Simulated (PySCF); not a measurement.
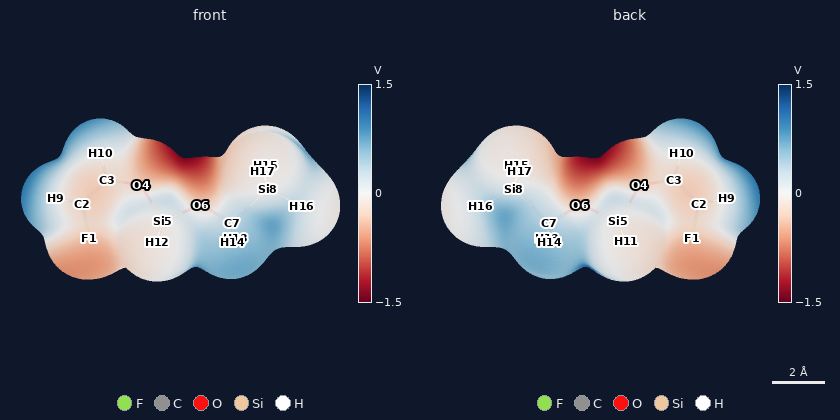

Figure 1: C₃H₉FO₂Si₂ (SMILES F/C=C\O[SiH2]OC[SiH3]). The electrostatic potential painted on the density surface at 0.001 e/bohr³, seen from the front and from behind; red is negative and blue positive.

Geometry: GFN2-xTB.

Level of theory: PySCF 2.14.0, PBE0/pcSseg-1, SCF density, gas phase, non-relativistic.

Input file:

```
{"job": {"kind": "nmr", "xc": "PBE0", "basis": "pcSseg-1"}, "charge": 0, "multiplicity": 1}
F     -3.554958    -0.945818     0.261279
C     -3.717316     0.384810     0.087153
C     -2.694808     1.209647    -0.080331
O     -1.403104     0.907649    -0.105546
Si    -0.679626    -0.547321     0.048703
O      0.837947    -0.025086    -0.086889
C      1.992769    -0.828039    -0.008924
Si     3.454429     0.392896    -0.017556
H     -4.751477     0.682584     0.102466
H     -2.898711     2.265047    -0.214176
H     -1.050562    -1.448452    -1.040020
H     -0.930955    -1.142881     1.358986
H      2.007376    -1.522736    -0.854250
H      1.953053    -1.442321     0.895685
H      3.393245     1.171694    -1.252167
H      4.705873    -0.368144     0.048673
H      3.329826     1.268500     1.145927
```

Command:

```sh
OMP_NUM_THREADS=1 python probes_run.py task.json out
```

Q: Where is the surface potential most negative and most positive?

A: The most negative region (about −1.4 V, or −32 kcal/mol for a unit charge) lies over O4 and O6, the most positive (about +1.0 V, or +23 kcal/mol for a unit charge) over Si5 and H9.

Run time: the PBE0/pcSseg-1 NMR shielding run behind this (17 atoms in its input) took 72 s on one thread of Arm Neoverse N1, with a peak memory of 0.85 GiB. The host was shared with other jobs.
